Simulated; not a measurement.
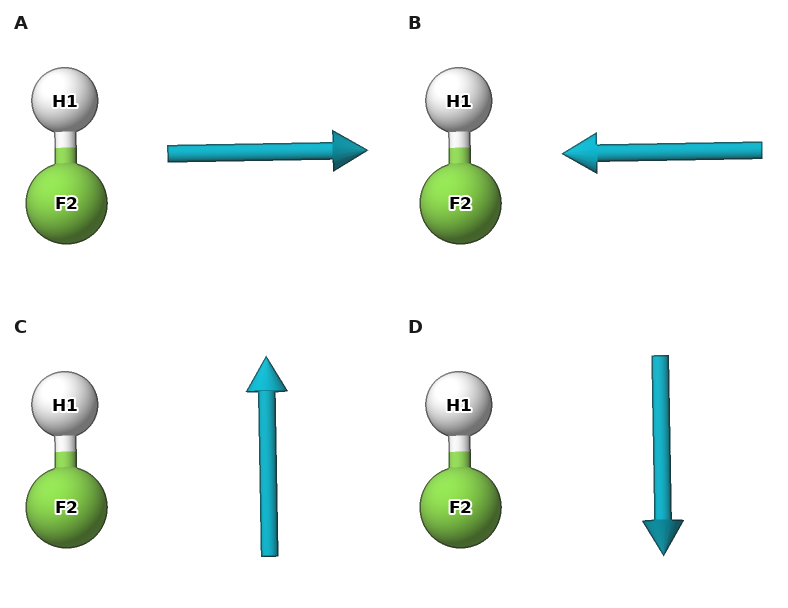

The same molecule four times, each with an arrow. Computed geometry: PBE0-D4/def2-TZVP optimisation. Properties computed with RKS PBE0-D4/def2-TZVP.

Question: Which arrow points along the dipole moment, from the negative to the positive end?

Answer: C. The dipole moment is 1.93 D; it points from the side of F2 to the side of H1 (the outermost atoms at the two ends).

Time and hardware: the PBE0-D4/def2-TZVP relaxation behind this (2 atoms in its input) took 0.6 s on 4 threads of Arm Neoverse V2. The host was shared, so the time is rough. The program was a development build.
